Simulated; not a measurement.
# How the atoms sit in Al₃GaAs₄

Al₃GaAs₄, cubic, space group P4̄3m (No. 215); a = 5.674 Å. The picture shows the structure after relaxing cell and atoms with r²SCAN.

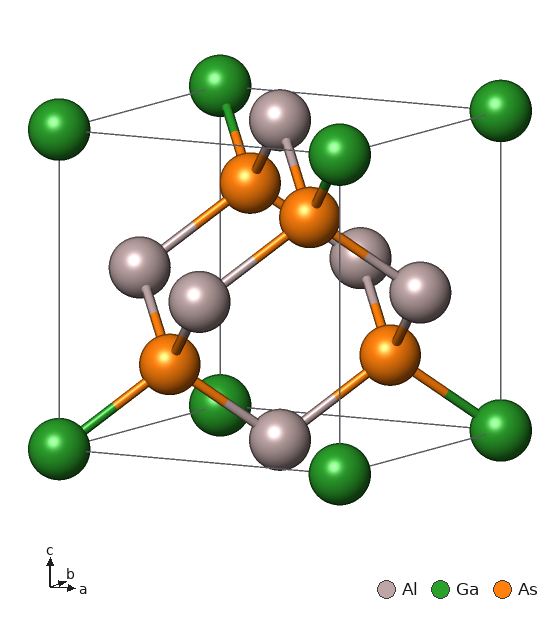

The picture shows more atoms than one cell owns: a corner is shared by eight cells, an edge by four and a face by two. That gives:

```
element        place  drawn  share of each  atoms
     Al    on a face      6            1/2      3
     Ga  at a corner      8            1/8      1
     As       inside      4              1      4
```

So the cell holds 3 Al, 1 Ga and 4 As, which is one formula unit of Al₃GaAs₄.

Its volume is 182.66 Å³ and the atoms in it weigh 450.35 u, so the density is 450.35 × 1.6605 / 182.66 = 4.09 g/cm³.

The structure was constructed for the calculation and doesn't come from an experiment.

Measured cost: 22 s on 4 threads of Arm Neoverse V1, shared host (cell relaxation, r2SCAN, Al3GaAs4, 8 atoms, k-mesh 4×4×4, cutoff 500 eV).
